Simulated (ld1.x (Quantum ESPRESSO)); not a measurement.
# A PAW potential for Cu, from input to tests, part 2 of 2

Aim: build the potential from the settings below, then test how well it stands in for the atom: other configurations, scattering, ghost states and the plane-wave cutoff that it needs.

ld1.x (Quantum ESPRESSO) 7.5; LDA (PW92), scalar-relativistic. Earlier steps stand in the parts before.

## Step 3: Transferability test

Cu.test.in reads:

```
 &input
   title='Cu', zed=29., rel=1, dft='PW', iswitch=2,
   config='[Ar] 3d10 4s0.5 4p0.5'
 /
 &test
   file_pseudo='Cu.UPF', nconf=10,
   configts(1)='3d10 4s0.5 4p0.5',
   configts(2)='3d10 4s1 4p0',
   configts(3)='3d10 4s0 4p0',
   configts(4)='3d9 4s0 4p0',
   configts(5)='3d10 4s0 4p1',
   configts(6)='3d7 4s0 4p0',
   configts(7)='3d9 4s1 4p0',
   configts(8)='3d10 4s0.5 4p0',
   configts(9)='3d10 4s0.5 4p0.5', lsdts(9)=1,
   configts(10)='3d10 4s1 4p0', lsdts(10)=1
 /
```

The run is started by

```sh
$ ld1.x < Cu.test.in > Cu.test.out
```

Cu.test.out, the pseudopotential blocks, each with the warnings that came before it:

```text
     ---------------------- Testing the pseudopotential ----------------------

     Cu
     scalar relativistic calculation

     atomic number is 29.00   valence charge is 11.00
     dft =SLA  PW   NOGX NOGC   lsd =0 sic =0 latt =0  beta=0.20 tr2=1.0E-14
     mesh =1199 r(mesh) = 100.25372 xmin = -7.00 dx = 0.01250

     n l     nl             e AE (Ry)        e PS (Ry)    De AE-PS (Ry)
     3 2     3D   1(10.00)       -0.47352       -0.47356        0.00004
     1 0     4S   1( 0.50)       -0.41594       -0.41596        0.00001
     2 1     4P   1( 0.50)       -0.10334       -0.10334        0.00001

     eps = 2.6E-15  iter =  6

     Etot =   -3304.374123 Ry,   -1652.187062 Ha,  -44958.300287 eV
     Etotps =  -207.630704 Ry,    -103.815352 Ha,   -2824.959641 eV

     Ekin =     188.058515 Ry,      94.029257 Ha,    2558.666441 eV
     Encl =    -365.651550 Ry,    -182.825775 Ha,   -4974.942786 eV
     Ehrt =      99.701055 Ry,      49.850528 Ha,    1356.501965 eV
     Ecxc =    -129.738724 Ry,     -64.869362 Ha,   -1765.185261 eV
     (Ecc =     -20.316774 Ry,     -10.158387 Ha,    -276.423793 eV)

     ---------------------- End of pseudopotential test ----------------------

     ---------------------- Testing the pseudopotential ----------------------

     Cu
     scalar relativistic calculation

     atomic number is 29.00   valence charge is 11.00
     dft =SLA  PW   NOGX NOGC   lsd =0 sic =0 latt =0  beta=0.20 tr2=1.0E-14
     mesh =1199 r(mesh) = 100.25372 xmin = -7.00 dx = 0.01250

     n l     nl             e AE (Ry)        e PS (Ry)    De AE-PS (Ry)
     3 2     3D   1(10.00)       -0.39130       -0.39052       -0.00078
     1 0     4S   1( 1.00)       -0.35707       -0.35850        0.00144
     2 1     4P   1( 0.00)       -0.05745       -0.05751        0.00006

     eps = 7.8E-15  iter = 13

     Etot =   -3304.526658 Ry,   -1652.263329 Ha,  -44960.375630 eV
     Etotps =  -207.783639 Ry,    -103.891819 Ha,   -2827.040422 eV
     dEtot_ae =      -0.152535 Ry
     dEtot_ps =      -0.152935 Ry,   Delta E=       0.000400 Ry

     Ekin =     188.374233 Ry,      94.187117 Ha,    2562.962012 eV
     Encl =    -366.958178 Ry,    -183.479089 Ha,   -4992.720364 eV
     Ehrt =     100.609797 Ry,      50.304898 Ha,    1368.866017 eV
     Ecxc =    -129.809490 Ry,     -64.904745 Ha,   -1766.148087 eV
     (Ecc =     -20.316774 Ry,     -10.158387 Ha,    -276.423793 eV)

     ---------------------- End of pseudopotential test ----------------------

     ---------------------- Testing the pseudopotential ----------------------

     Cu
     scalar relativistic calculation

     atomic number is 29.00   valence charge is 11.00
     dft =SLA  PW   NOGX NOGC   lsd =0 sic =0 latt =0  beta=0.20 tr2=1.0E-14
     mesh =1199 r(mesh) = 100.25372 xmin = -7.00 dx = 0.01250

     n l     nl             e AE (Ry)        e PS (Ry)    De AE-PS (Ry)
     3 2     3D   1(10.00)       -1.02948       -1.02925       -0.00023
     1 0     4S   1( 0.00)       -0.89312       -0.88731       -0.00581  !
     2 1     4P   1( 0.00)       -0.48709       -0.48487       -0.00222

     eps = 1.1E-15  iter = 11

     Etot =   -3303.907250 Ry,   -1651.953625 Ha,  -44951.948146 eV
     Etotps =  -207.165124 Ry,    -103.582562 Ha,   -2818.625107 eV
     dEtot_ae =       0.466874 Ry
     dEtot_ps =       0.465580 Ry,   Delta E=       0.001294 Ry

     Ekin =     187.326239 Ry,      93.663120 Ha,    2548.703326 eV
     Encl =    -358.871090 Ry,    -179.435545 Ha,   -4882.689927 eV
     Ehrt =      93.846520 Ry,      46.923260 Ha,    1276.846948 eV
     Ecxc =    -129.466793 Ry,     -64.733396 Ha,   -1761.485455 eV
     (Ecc =     -20.316774 Ry,     -10.158387 Ha,    -276.423793 eV)

     ---------------------- End of pseudopotential test ----------------------

     ---------------------- Testing the pseudopotential ----------------------

     Cu
     scalar relativistic calculation

     atomic number is 29.00   valence charge is 11.00
     dft =SLA  PW   NOGX NOGC   lsd =0 sic =0 latt =0  beta=0.20 tr2=1.0E-14
     mesh =1199 r(mesh) = 100.25372 xmin = -7.00 dx = 0.01250

     n l     nl             e AE (Ry)        e PS (Ry)    De AE-PS (Ry)
     3 2     3D   1( 9.00)       -2.20390       -2.21812        0.01422  !
     1 0     4S   1( 0.00)       -1.65698       -1.65338       -0.00360
     2 1     4P   1( 0.00)       -1.13058       -1.12882       -0.00177

     eps = 5.0E-15  iter = 10

     Etot =   -3302.313118 Ry,   -1651.156559 Ha,  -44930.258882 eV
     Etotps =  -205.565699 Ry,    -102.782850 Ha,   -2796.863821 eV
     dEtot_ae =       2.061005 Ry
     dEtot_ps =       2.065005 Ry,   Delta E=      -0.003999 Ry

     Ekin =     184.425915 Ry,      92.212958 Ha,    2509.242408 eV
     Encl =    -343.975009 Ry,    -171.987504 Ha,   -4680.018410 eV
     Ehrt =      82.349079 Ry,      41.174539 Ha,    1120.416295 eV
     Ecxc =    -128.365685 Ry,     -64.182842 Ha,   -1746.504114 eV
     (Ecc =     -20.316774 Ry,     -10.158387 Ha,    -276.423793 eV)

     ---------------------- End of pseudopotential test ----------------------

     ---------------------- Testing the pseudopotential ----------------------

     Cu
     scalar relativistic calculation

     atomic number is 29.00   valence charge is 11.00
     dft =SLA  PW   NOGX NOGC   lsd =0 sic =0 latt =0  beta=0.20 tr2=1.0E-14
     mesh =1199 r(mesh) = 100.25372 xmin = -7.00 dx = 0.01250

     n l     nl             e AE (Ry)        e PS (Ry)    De AE-PS (Ry)
     3 2     3D   1(10.00)       -0.54434       -0.54528        0.00093
     1 0     4S   1( 0.00)       -0.46407       -0.46200       -0.00207
     2 1     4P   1( 1.00)       -0.13615       -0.13592       -0.00024

     eps = 5.1E-15  iter = 11

     Etot =   -3304.213952 Ry,   -1652.106976 Ha,  -44956.121042 eV
     Etotps =  -207.470934 Ry,    -103.735467 Ha,   -2822.785855 eV
     dEtot_ae =       0.160172 Ry
     dEtot_ps =       0.159770 Ry,   Delta E=       0.000401 Ry

     Ekin =     187.684677 Ry,      93.842338 Ha,    2553.580117 eV
     Encl =    -364.403517 Ry,    -182.201758 Ha,   -4957.962421 eV
     Ehrt =      98.928717 Ry,      49.464358 Ha,    1345.993763 eV
     Ecxc =    -129.680811 Ry,     -64.840405 Ha,   -1764.397315 eV
     (Ecc =     -20.316774 Ry,     -10.158387 Ha,    -276.423793 eV)

     ---------------------- End of pseudopotential test ----------------------

     Warning: n=2, l=1 expected 0 nodes, found 1
     ---------------------- Testing the pseudopotential ----------------------

     Cu
     scalar relativistic calculation

     atomic number is 29.00   valence charge is 11.00
     dft =SLA  PW   NOGX NOGC   lsd =0 sic =0 latt =0  beta=0.20 tr2=1.0E-14
     mesh =1199 r(mesh) = 100.25372 xmin = -7.00 dx = 0.01250

     n l     nl             e AE (Ry)        e PS (Ry)    De AE-PS (Ry)
     3 2     3D   1( 7.00)       -5.23728       -5.37356        0.13628  !
     1 0     4S   1( 0.00)       -3.53685       -3.58144        0.04459  !
     2 1     4P   1( 0.00)       -2.80894       -2.80894        0.00000

     eps = 3.4E-16  iter =  9

     Etot =   -3295.006787 Ry,   -1647.503393 Ha,  -44830.851177 eV
     Etotps =  -198.133016 Ry,     -99.066508 Ha,   -2695.737014 eV
     dEtot_ae =       9.367337 Ry
     dEtot_ps =       9.497688 Ry,   Delta E=      -0.130351 Ry

     Ekin =     169.930981 Ry,      84.965490 Ha,    2312.028773 eV
     Encl =    -299.768732 Ry,    -149.884366 Ha,   -4078.561381 eV
     Ehrt =      56.732202 Ry,      28.366101 Ha,     771.880927 eV
     Ecxc =    -125.027466 Ry,     -62.513733 Ha,   -1701.085333 eV
     (Ecc =     -20.316774 Ry,     -10.158387 Ha,    -276.423793 eV)

     ---------------------- End of pseudopotential test ----------------------

     ---------------------- Testing the pseudopotential ----------------------

     Cu
     scalar relativistic calculation

     atomic number is 29.00   valence charge is 11.00
     dft =SLA  PW   NOGX NOGC   lsd =0 sic =0 latt =0  beta=0.20 tr2=1.0E-14
     mesh =1199 r(mesh) = 100.25372 xmin = -7.00 dx = 0.01250

     n l     nl             e AE (Ry)        e PS (Ry)    De AE-PS (Ry)
     3 2     3D   1( 9.00)       -1.41168       -1.41911        0.00743  !
     1 0     4S   1( 1.00)       -1.02369       -1.02882        0.00513  !
     2 1     4P   1( 0.00)       -0.58057       -0.58222        0.00165

     eps = 8.8E-15  iter = 17

     Etot =   -3303.651818 Ry,   -1651.825909 Ha,  -44948.472821 eV
     Etotps =  -206.906806 Ry,    -103.453403 Ha,   -2815.110503 eV
     dEtot_ae =       0.722305 Ry
     dEtot_ps =       0.723898 Ry,   Delta E=      -0.001593 Ry

     Ekin =     186.706635 Ry,      93.353317 Ha,    2540.273176 eV
     Encl =    -354.746255 Ry,    -177.373128 Ha,   -4826.568684 eV
     Ehrt =      89.993177 Ry,      44.996588 Ha,    1224.419545 eV
     Ecxc =    -128.860362 Ry,     -64.430181 Ha,   -1753.234540 eV
     (Ecc =     -20.316774 Ry,     -10.158387 Ha,    -276.423793 eV)

     ---------------------- End of pseudopotential test ----------------------

     ---------------------- Testing the pseudopotential ----------------------

     Cu
     scalar relativistic calculation

     atomic number is 29.00   valence charge is 11.00
     dft =SLA  PW   NOGX NOGC   lsd =0 sic =0 latt =0  beta=0.20 tr2=1.0E-14
     mesh =1199 r(mesh) = 100.25372 xmin = -7.00 dx = 0.01250

     n l     nl             e AE (Ry)        e PS (Ry)    De AE-PS (Ry)
     3 2     3D   1(10.00)       -0.69561       -0.69553       -0.00007
     1 0     4S   1( 0.50)       -0.61662       -0.61620       -0.00042
     2 1     4P   1( 0.00)       -0.26077       -0.26070       -0.00007

     eps = 3.2E-16  iter = 12

     Etot =   -3304.284200 Ry,   -1652.142100 Ha,  -44957.076812 eV
     Etotps =  -207.540778 Ry,    -103.770389 Ha,   -2823.736133 eV
     dEtot_ae =       0.089924 Ry
     dEtot_ps =       0.089926 Ry,   Delta E=      -0.000002 Ry

     Ekin =     187.993921 Ry,      93.996961 Ha,    2557.787605 eV
     Encl =    -363.202389 Ry,    -181.601195 Ha,   -4941.620253 eV
     Ehrt =      97.309729 Ry,      48.654864 Ha,    1323.966305 eV
     Ecxc =    -129.642038 Ry,     -64.821019 Ha,   -1763.869790 eV
     (Ecc =     -20.316774 Ry,     -10.158387 Ha,    -276.423793 eV)

     ---------------------- End of pseudopotential test ----------------------

     ---------------------- Testing the pseudopotential ----------------------

     Cu
     scalar relativistic calculation

     atomic number is 29.00   valence charge is 11.00
     dft =SLA  PW   NOGX NOGC   lsd =1 sic =0 latt =0  beta=0.20 tr2=1.0E-14
     mesh =1199 r(mesh) = 100.25372 xmin = -7.00 dx = 0.01250

     n l     nl             e AE (Ry)        e PS (Ry)    De AE-PS (Ry)
     3 2     3D   1( 5.00)       -0.46966       -0.46965       -0.00001
     1 0     4S   1( 0.50)       -0.43328       -0.43381        0.00052
     2 1     4P   1( 0.50)       -0.11699       -0.11703        0.00003
     3 2     3D   2( 5.00)       -0.46180       -0.46149       -0.00031
     1 0     4S   2( 0.00)       -0.38186       -0.38096       -0.00090
     2 1     4P   2( 0.00)       -0.07576       -0.07558       -0.00019

     eps = 9.1E-15  iter = 15

     Etot =   -3304.385566 Ry,   -1652.192783 Ha,  -44958.455976 eV
     Etotps =  -207.642357 Ry,    -103.821179 Ha,   -2825.118189 eV
     dEtot_ae =      -0.011443 Ry
     dEtot_ps =      -0.011653 Ry,   Delta E=       0.000210 Ry

     Ekin =     188.073164 Ry,      94.036582 Ha,    2558.865756 eV
     Encl =    -365.742256 Ry,    -182.871128 Ha,   -4976.176894 eV
     Ehrt =      99.784742 Ry,      49.892371 Ha,    1357.640584 eV
     Ecxc =    -129.758008 Ry,     -64.879004 Ha,   -1765.447636 eV
     (Ecc =     -20.316774 Ry,     -10.158387 Ha,    -276.423793 eV)

     ---------------------- End of pseudopotential test ----------------------

     ---------------------- Testing the pseudopotential ----------------------

     Cu
     scalar relativistic calculation

     atomic number is 29.00   valence charge is 11.00
     dft =SLA  PW   NOGX NOGC   lsd =1 sic =0 latt =0  beta=0.20 tr2=1.0E-14
     mesh =1199 r(mesh) = 100.25372 xmin = -7.00 dx = 0.01250

     n l     nl             e AE (Ry)        e PS (Ry)    De AE-PS (Ry)
     3 2     3D   1( 5.00)       -0.39214       -0.39135       -0.00079
     1 0     4S   1( 1.00)       -0.38067       -0.38274        0.00207
     2 1     4P   1( 0.00)       -0.07233       -0.07238        0.00005
     3 2     3D   2( 5.00)       -0.38084       -0.37948       -0.00136
     1 0     4S   2( 0.00)       -0.32150       -0.32161        0.00011
     2 1     4P   2( 0.00)       -0.03463       -0.03445       -0.00018

     eps = 4.5E-15  iter = 20

     Etot =   -3304.541259 Ry,   -1652.270630 Ha,  -44960.574283 eV
     Etotps =  -207.798734 Ry,    -103.899367 Ha,   -2827.245806 eV
     dEtot_ae =      -0.167136 Ry
     dEtot_ps =      -0.168030 Ry,   Delta E=       0.000894 Ry

     Ekin =     188.387477 Ry,      94.193739 Ha,    2563.142206 eV
     Encl =    -367.015573 Ry,    -183.507787 Ha,   -4993.501263 eV
     Ehrt =     100.660852 Ry,      50.330426 Ha,    1369.560669 eV
     Ecxc =    -129.831490 Ry,     -64.915745 Ha,   -1766.447417 eV
     (Ecc =     -20.316774 Ry,     -10.158387 Ha,    -276.423793 eV)

     ---------------------- End of pseudopotential test ----------------------
```

Excitation and ionisation energies from 3d10 4s0.5 4p0.5, with the error of the potential. Spin-polarised rows fill open shells by Hund's rule and count from the unpolarised reference. A star marks tests that logged a warning. The frozen-core shift comes from a second all-electron run, not shown, with the core orbitals held at their reference shape; it is that run's ΔE less the relaxed one.

| valence configuration | charge | ΔE all-electron (eV) | error AE − PS (meV) | frozen-core shift (meV) |
| --- | --- | --- | --- | --- |
| 3d10 4s1 4p0 | 0 | -2.075 | +5.4 | -0.1 |
| 3d10 4s0 4p0 | +1 | 6.352 | +18 | +3.1 |
| 3d9 4s0 4p0 | +2 | 28.041 | -54 | +55 |
| 3d10 4s0 4p1 | 0 | 2.179 | +5.5 | +0.6 |
| 3d7 4s0 4p0 * | +4 | 127.449 | -1774 | +1716 |
| 3d9 4s1 4p0 | +1 | 9.827 | -22 | +55 |
| 3d10 4s0.5 4p0 | +0.5 | 1.223 | 0.0 | +0.4 |
| 3d10 4s0.5 4p0.5 (spin-polarised) | 0 | -0.156 | +2.9 | +0.2 |
| 3d10 4s1 4p0 (spin-polarised) | 0 | -2.274 | +12 | +0.3 |

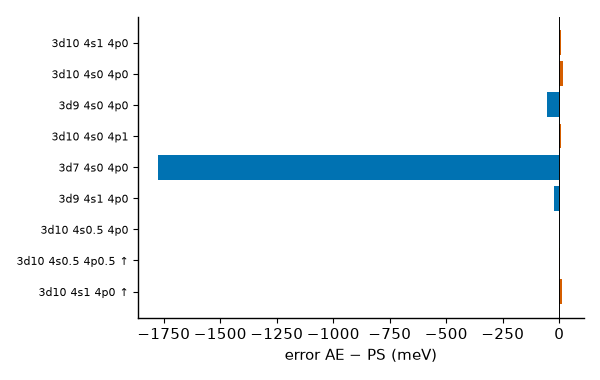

Error of the potential in each test configuration; ↑ marks spin-polarised tests.

## Step 4: Does it scatter like the atom?

Taken from the files of the generation run. The phase is arctan(r·u′/u) with u = r·R, unwrapped, with energies in Ry. A pole is an energy at which the radial function vanishes at the test radius. The pseudo phase is shifted by a multiple of π to meet the all-electron one at the reference energy. Levels narrower than the energy grid can be missing from the poles. Left out: s, where the overlap operator is not positive , so their phases aren't trusted. The last column is the largest difference on the grid between −1 and +1 Ry.

| channel | radius (bohr) | reference (Ry) | poles AE | poles PS | window around the reference with phases within 0.05 rad (Ry) | largest difference near zero (rad) |
| --- | --- | --- | --- | --- | --- | --- |
| p | 2.59 | -0.10 | 2.23 | 2.23 | the whole range | 0.000 |
| d | 2.59 | -0.47 | -0.37, 4.14 | -0.37, 4.14 | the whole range | 0.001 |

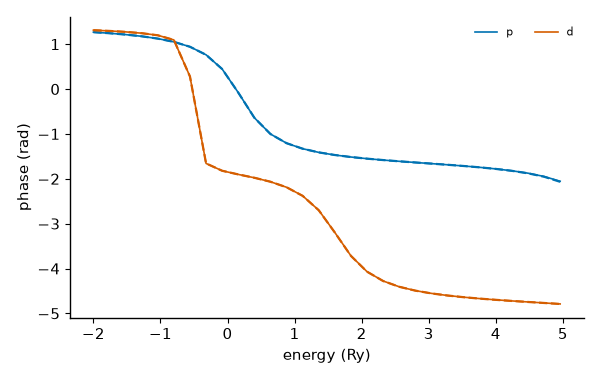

All-electron (solid) and pseudo (dashed) phases against energy.

## Step 5: Cutoff and ghost test in a Bessel basis

This step uses the generator's waves and projectors in a separate script. Basis: spherical Bessel functions vanishing at 20 bohr, q² up to the cutoff; potential fixed at the reference.

No cutoffs are read. The overlap operator is not positive in s (lowest eigenvalue -0.601), so the test is not defined there. Ghost test: ghost state, bound below the all-electron valence or empty levels of the same l: p at -47.4 eV (s not tested).

## Step 6: Outcome

The summary covers parts 1 to 2.

| quantity | value |
| --- | --- |
| cutoffs | not determined |
| bound ghosts | p at -47.38 eV |
| largest test error (AE − PS), unpolarised tests | -1774 meV, for 3d7 4s0 4p0 (this test logged a warning) |
| largest phase difference near zero energy, channels read | 0.001 rad |
| lowest eigenvalue of the overlap (Bessel basis) | -0.601 (s) |

**Reading.** A bound ghost (p) makes it unfit for use: electrons can fall into a state that the atom doesn't have. The overlap operator is not positive definite in s, so a plane-wave run would break down once the basis is large enough. The worst unpolarised test, 3d7 4s0 4p0, is off by 1774 meV on 127.4 eV; by total energies transferability rates as poor. That test lies far up in energy; among those under 40 eV, nearer to bonding, the largest error is 54 meV. Freezing the core accounts for most of it. No cutoffs are read. Near zero energy the phases of the channels with partial waves that could be evaluated agree within 0.001 rad. All of this concerns the isolated atom, not yet a solid.

Run time: the calculation behind this needed 3.8 s of wall time on one thread of Arm Neoverse V1. The machine was shared with other jobs.
